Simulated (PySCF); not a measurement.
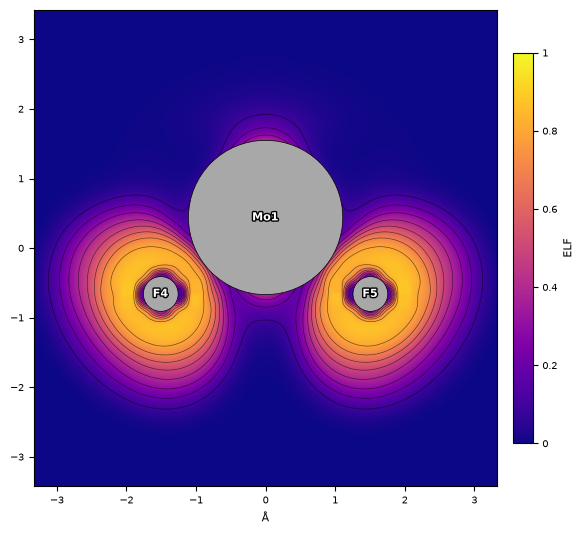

F4Mo (triplet). ELF on the plane of atoms F4, Mo1 and F5. Grey discs cover the atomic cores.

Geometry: BP86-D3(BJ)/def2-SVP; core potentials replace the inner electrons of Mo.

Level of theory: DFT single point, gas phase, functional B3LYP (PySCF 2.14.0, density-fitted response routines).

```yaml
atoms:
  - { symbol: Mo, position_ang: [0.0128, 0.0032, -0.0254] }
  - { symbol: F, position_ang: [0.3148, 0.0047, 1.8151] }
  - { symbol: F, position_ang: [1.6701, -0.0054, -0.8788] }
  - { symbol: F, position_ang: [-0.9828, 1.5131, -0.4812] }
  - { symbol: F, position_ang: [-0.9945, -1.4992, -0.4774] }
```

Question: Read the bonding off the picture.

Answer: The plane passes through Mo and F nuclei.
Mo–F (1.87 Å): the ELF peaks at about 0.80 in the valence shell of F, 0.5 Å from its nucleus, and drops to about 0.20 between the two atoms.

Cost: the PySCF run behind this (5 atoms in its input) took 43 s on one thread of Intel Xeon Platinum 8259CL, with a peak memory of 0.48 GiB. The host was shared with other jobs.
